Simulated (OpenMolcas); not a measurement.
**SiH3Cl (chlorosilane): a chain of runs**

Aim: a single-point energy (UHF/STO-3G), then the energy (CASSCF(2,2)/STO-3G), then the energy (CASPT2(2,2)/STO-3G), then the energy (SC-NEVPT2(2,2)/STO-3G), then a single-point energy (MRCI(2,2)/STO-3G) of SiH3Cl (chlorosilane). 

The calculation is run with OpenMolcas 26.06.

2 further runs of the same task are left out: 1 for a known fault of the program, 1 set aside as unsound or not needed.

### Step 1. The molecule

SiH3Cl: 5 atoms, total charge 0, spin state singlet. SMILES: `[SiH3]Cl`. The Si1–H4 distance was set to 2.961 Å, away from the relaxed value. At this shape a bond of the SMILES string is far longer than usual.

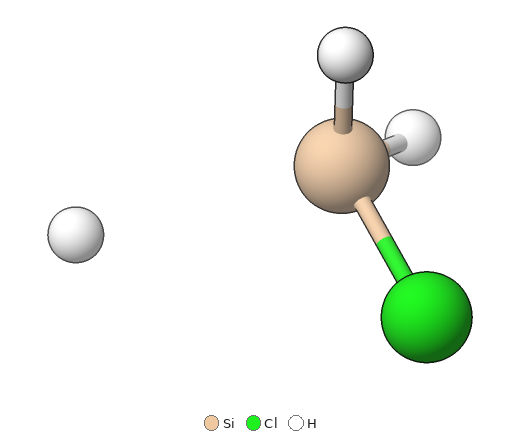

Viewed from a chosen angle; silicon light orange, chlorine green, hydrogen white.

### Step 2. The energy at UHF/STO-3G (run 1)

File step1.inp:

```
&gateway
baslib = $CurrDir
coord
5
angstrom
Si       0.310693       0.622890       1.253078
Cl       2.260993       0.090790       1.613878
H       -0.528207       0.115990       2.363078
H       -0.534700      -0.585700      -1.314900
H        0.231893       2.099690       1.179278
basis = STO-3G
group = NoSym
&seward
&scf
uhf
scramble = 0.25
prorbitals = 1 1
```

The basis set STO-3G is read from a file made from the Basis Set Exchange's data (not shown).

Launch:

```bash
$ export MOLCAS_MEM=1860
$ pymolcas step1.inp > step1.log
```

What it wrote:

```text
--- Start Module: gateway ---
[...]
--- Stop Module: gateway /rc=_RC_ALL_IS_WELL_ ---
--- Start Module: seward ---
[...]
      Basis functions           21
--- Stop Module: seward /rc=_RC_ALL_IS_WELL_ ---
--- Start Module: scf ---
[...]
       Convergence after  22 Iterations
[...]
::    Total SCF energy                               -741.8121396405
[...]
      Total spin, S                                     0.6025550038
[...]
      Total electronic charge=   34.000000
      Total            charge=   -0.000000
[...]
      Dipole Moment (debye):
      Origin of the operator (angstrom)=    1.3176    0.3372    1.4209
                   X= -2.8848E+00               Y=  5.6354E-01               Z= -9.0850E-01           Total=  3.0765E+00
      Quadrupole Moment (debye*angstrom):
[...]
--- Stop Module: scf /rc=_RC_ALL_IS_WELL_ ---
[...]
```

Wall time 1.6 s (1 thread of Arm Neoverse V2, shared host); peak memory 0.37 GiB.

### Step 3. The energy at CASSCF(2,2)/STO-3G (run 2)

File step2.input:

```
&GATEWAY
 BasLib = $CurrDir
 Coord
 5
 angstrom
 Si       0.310693       0.622890       1.253078
 Cl       2.260993       0.090790       1.613878
 H       -0.528207       0.115990       2.363078
 H       -0.534700      -0.585700      -1.314900
 H        0.231893       2.099690       1.179278
 Basis = STO-3G
 Group = NoSym

&SEWARD

&RASSCF
 FileOrb = $CurrDir/step1.UnaOrb
 Spin = 1
 Nactel = 2 0 0
 Inactive = 16
 Ras2 = 2
 OrbListing = Nothing
```

The basis set STO-3G is read from a file made from the Basis Set Exchange's data (not shown).

Launch:

```bash
$ export MOLCAS_MEM=1860
$ pymolcas step2.input > step2.log
```

What it wrote:

```text
--- Start Module: gateway ---
[...]
--- Stop Module: gateway /rc=_RC_ALL_IS_WELL_ ---
--- Start Module: seward ---
[...]
      Basis functions           21
--- Stop Module: seward /rc=_RC_ALL_IS_WELL_ ---
--- Start Module: rasscf ---
[...]
      Number of active orbitals                  2
[...]
      Spin quantum number                      0.0
[...]
      Active orbitals                            2
[...]
      Number of CSFs                             3
[...]
      Number of root(s) required                 1
[...]
      Convergence after  7 iterations
[...]
      printout of CI-coefficients larger than  0.05 for root  1
      energy=    -741.818375
      conf/sym  11     Coeff  Weight
             1  20  -0.82312 0.67752
             3  02   0.56787 0.32248
      Natural orbitals and occupation numbers for root  1
      sym 1:   1.355048   0.644952
      ************************************************************************************************************************
      *                                                    Final results                                                     *
[...]
::    RASSCF root number  1 Total energy:   -741.81837470
[...]
      Total electronic charge=   34.000000
      Total            charge=   -0.000000
[...]
      Dipole Moment (debye):
      Origin of the operator (angstrom)=    1.3176    0.3372    1.4209
                   X= -2.8632E+00               Y=  5.8900E-01               Z= -8.5197E-01           Total=  3.0448E+00
      Quadrupole Moment (debye*angstrom):
[...]
--- Stop Module: rasscf /rc=_RC_ALL_IS_WELL_ ---
[...]
```

Run time: 1.4 s. Hardware: 1 thread of Arm Neoverse V2, shared host; peak memory 0.37 GiB.

### Step 4. A single-point energy at CASPT2(2,2)/STO-3G (run 3)

File step3.inp:

```
>>> EXPORT MOLCAS_PRINT=2
&gateway
baslib=$CurrDir
coord
5
angstrom
Si       0.310693       0.622890       1.253078
Cl       2.260993       0.090790       1.613878
H       -0.528207       0.115990       2.363078
H       -0.534700      -0.585700      -1.314900
H        0.231893       2.099690       1.179278
basis=STO-3G
group=NoSym
&seward
&rasscf
fileorb=$CurrDir/step2.RasOrb
spin=1
nactel=2 0 0
inactive=16
ras2=2
orblisting=Nothing
&caspt2
imaginary=0.1
frozen=10
```

The basis set STO-3G is read from a file made from the Basis Set Exchange's data (not shown).

Launch:

```bash
$ export MOLCAS_MEM=1860
$ pymolcas step3.inp > step3.log
```

What it wrote:

```text
--- Start Module: gateway ---
[...]
--- Stop Module: gateway /rc=_RC_ALL_IS_WELL_ ---
[...]
      Basis functions           21
[...]
--- Start Module: rasscf ---
[...]
      Number of active orbitals                  2
[...]
      Spin quantum number                      0.0
[...]
      Active orbitals                            2
[...]
      Number of CSFs                             3
[...]
      Number of root(s) required                 1
[...]
      Convergence after  4 iterations
[...]
      printout of CI-coefficients larger than  0.05 for root  1
      energy=    -741.818375
      conf/sym  11     Coeff  Weight
             1  20  -0.82312 0.67752
             3  02   0.56787 0.32248
      Natural orbitals and occupation numbers for root  1
      sym 1:   1.355048   0.644952
      ************************************************************************************************************************
      *                                                    Final results                                                     *
[...]
::    RASSCF root number  1 Total energy:   -741.81837470
[...]
      Total electronic charge=   34.000000
      Total            charge=   -0.000000
[...]
      Dipole Moment (debye):
      Origin of the operator (angstrom)=    1.3176    0.3372    1.4209
                   X= -2.8632E+00               Y=  5.8900E-01               Z= -8.5197E-01           Total=  3.0448E+00
      Quadrupole Moment (debye*angstrom):
[...]
--- Stop Module: rasscf /rc=_RC_ALL_IS_WELL_ ---
--- Start Module: caspt2 ---
[...]
 ###    WARNING: User changed nr of frozen orbitals.                         ###
 ###############################################################################
[...]
      E2 (Variational):          -0.0347972437
      Total energy:            -741.8531719479
[...]
      Reference weight:           0.98138
[...]
::    CASPT2 Root  1     Total energy:   -741.85317195
[...]
--- Stop Module: caspt2 /rc=_RC_ALL_IS_WELL_ ---
[...]
```

Wall time 1.4 s (1 thread of Arm Neoverse V2, shared host); peak memory 0.37 GiB.

### Step 5. The energy at SC-NEVPT2(2,2)/STO-3G (run 4)

File step4.input:

```
* ClH3Si NEVPT2

&GATEWAY
  BasLib=$CurrDir
  Coord
  5
  angstrom
  Si       0.310693       0.622890       1.253078
  Cl       2.260993       0.090790       1.613878
  H       -0.528207       0.115990       2.363078
  H       -0.534700      -0.585700      -1.314900
  H        0.231893       2.099690       1.179278
  Basis=STO-3G
  Group=NoSym

&SEWARD

&RASSCF
  FileOrb=$CurrDir/step2.RasOrb
  Spin=1
  Nactel=2 0 0
  Inactive=16
  Ras2=2
  OrbListing=Nothing

&CASPT2
  SC-NEVPT2
  Frozen=10
```

The basis set STO-3G is read from a file made from the Basis Set Exchange's data (not shown).

Launch:

```bash
$ export MOLCAS_MEM=1860
$ pymolcas step4.input > step4.log
```

What it wrote:

```text
--- Start Module: gateway ---
[...]
--- Stop Module: gateway /rc=_RC_ALL_IS_WELL_ ---
[...]
      Basis functions           21
[...]
--- Start Module: rasscf ---
[...]
      Number of active orbitals                  2
[...]
      Spin quantum number                      0.0
[...]
      Active orbitals                            2
[...]
      Number of CSFs                             3
[...]
      Number of root(s) required                 1
[...]
      Convergence after  4 iterations
[...]
      printout of CI-coefficients larger than  0.05 for root  1
      energy=    -741.818375
      conf/sym  11     Coeff  Weight
             1  20  -0.82312 0.67752
             3  02   0.56787 0.32248
      Natural orbitals and occupation numbers for root  1
      sym 1:   1.355048   0.644952
      ************************************************************************************************************************
      *                                                    Final results                                                     *
[...]
::    RASSCF root number  1 Total energy:   -741.81837470
[...]
      Total electronic charge=   34.000000
      Total            charge=   -0.000000
[...]
      Dipole Moment (debye):
      Origin of the operator (angstrom)=    1.3176    0.3372    1.4209
                   X= -2.8632E+00               Y=  5.8900E-01               Z= -8.5197E-01           Total=  3.0448E+00
      Quadrupole Moment (debye*angstrom):
[...]
--- Stop Module: rasscf /rc=_RC_ALL_IS_WELL_ ---
--- Start Module: caspt2 ---
[...]
 ###    WARNING: User changed nr of frozen orbitals.                         ###
 ###############################################################################
[...]
      E2 (Variational):          -0.0341093512
[...]
      E2 (Variational):          -0.0340996271
      Total energy:            -741.8524743313
[...]
      Reference weight:           0.98211
[...]
::    SC-NEVPT2 Root  1     Total energy:   -741.85247433
[...]
--- Stop Module: caspt2 /rc=_RC_ALL_IS_WELL_ ---
[...]
```

Run time: 1.4 s. Hardware: 1 thread of Arm Neoverse V2, shared host; peak memory 0.37 GiB.

### Step 6. A single-point energy at MRCI(2,2)/STO-3G (run 5)

File step5.inp:

```
* ClH3Si MRCI
&gateway
baslib = $CurrDir
coord
5
angstrom
Si       0.310693       0.622890       1.253078
Cl       2.260993       0.090790       1.613878
H       -0.528207       0.115990       2.363078
H       -0.534700      -0.585700      -1.314900
H        0.231893       2.099690       1.179278
basis = STO-3G
group = NoSym
&seward
&rasscf
fileorb = $CurrDir/step2.RasOrb
spin = 1
nactel = 2 0 0
inactive = 16
ras2 = 2
orblisting = Nothing
&motra
lumorb
frozen = 10
&guga
electrons = 14
spin = 1
inactive = 6
active = 2
ciall = 1
&mrci
sdci
```

The basis set STO-3G is read from a file made from the Basis Set Exchange's data (not shown).

Launch:

```bash
$ export MOLCAS_MEM=1860
$ pymolcas step5.inp > step5.log
```

What it wrote:

```text
--- Start Module: gateway ---
[...]
--- Stop Module: gateway /rc=_RC_ALL_IS_WELL_ ---
[...]
      Basis functions           21
[...]
      Number of active orbitals                  2
[...]
      Spin quantum number                      0.0
[...]
      Active orbitals                            2
[...]
      Number of CSFs                             3
[...]
      Number of root(s) required                 1
[...]
      Convergence after  4 iterations
[...]
      printout of CI-coefficients larger than  0.05 for root  1
      energy=    -741.818375
      conf/sym  11     Coeff  Weight
             1  20  -0.82312 0.67752
             3  02   0.56787 0.32248
      Natural orbitals and occupation numbers for root  1
      sym 1:   1.355048   0.644952
      ************************************************************************************************************************
      *                                                    Final results                                                     *
[...]
::    RASSCF root number  1 Total energy:   -741.81837470
[...]
      Dipole Moment (debye):
      Origin of the operator (angstrom)=    1.3176    0.3372    1.4209
                   X= -2.8632E+00               Y=  5.8900E-01               Z= -8.5197E-01           Total=  3.0448E+00
      Quadrupole Moment (debye*angstrom):
[...]
      *** WARNING: Default frozen orbitals is overwritten by user input.
      *** Default values:   7
[...]
--- Start Module: guga ---
[...]
--- Stop Module: guga /rc=_RC_ALL_IS_WELL_ ---
--- Start Module: mrci ---
[...]
       (But an ACPF correction will be computed)
       USE THE DEFAULT ACPF G-VALUE GFAC=  0.14285714285714285
[...]
                      CI ENERGY:  -741.86783825
[...]
                ACPF CORRECTION:    -0.00170404
[...]
      Total electronic charge=   34.000000
      Total            charge=   -0.000000
[...]
     ACPF CORRECTION:     -0.00170404
[...]
  CI State   1     Total energy:   -741.86783825     QDav:     -0.00199953     QACPF:     -0.00170404
[...]
--- Stop Module: mrci /rc=_RC_ALL_IS_WELL_ ---
[...]
```

It took 1.5 s on 1 thread of Arm Neoverse V2, shared host; peak memory 0.37 GiB.

### Step 7. Summary of results

```
                                                    quantity          value
                             run 1, UHF/STO-3G: total energy  -741.81214 Eh
                            run 1, UHF/STO-3G: dipole moment         3.08 D
                              run 1, UHF/STO-3G: HOMO energy       -7.53 eV
                              run 1, UHF/STO-3G: LUMO energy        4.93 eV
                            run 1, UHF/STO-3G: HOMO–LUMO gap       12.46 eV
                                     run 1, UHF/STO-3G: ⟨S²⟩          0.966
                     run 2, CASSCF(2,2)/STO-3G: total energy  -741.81837 Eh
   run 2, CASSCF(2,2)/STO-3G: dipole moment (CASSCF density)         3.04 D
                     run 3, CASPT2(2,2)/STO-3G: total energy  -741.85317 Eh
   run 3, CASPT2(2,2)/STO-3G: dipole moment (CASSCF density)         3.04 D
                  run 4, SC-NEVPT2(2,2)/STO-3G: total energy  -741.85247 Eh
run 4, SC-NEVPT2(2,2)/STO-3G: dipole moment (CASSCF density)         3.04 D
                       run 5, MRCI(2,2)/STO-3G: total energy  -741.86784 Eh
     run 5, MRCI(2,2)/STO-3G: dipole moment (CASSCF density)         3.04 D
```

What this shows: ⟨S²⟩ (run 1, UHF/STO-3G) is 0.97 where a pure singlet has 0.00: the reference is spin-contaminated. Mulliken charges (run 4, SC-NEVPT2(2,2)/STO-3G) of the CASSCF density run from -0.40 on Cl2 to +0.67 on Si1. Mulliken charges (run 5, MRCI(2,2)/STO-3G) of the CASSCF density run from -0.40 on Cl2 to +0.67 on Si1; they depend strongly on the basis.
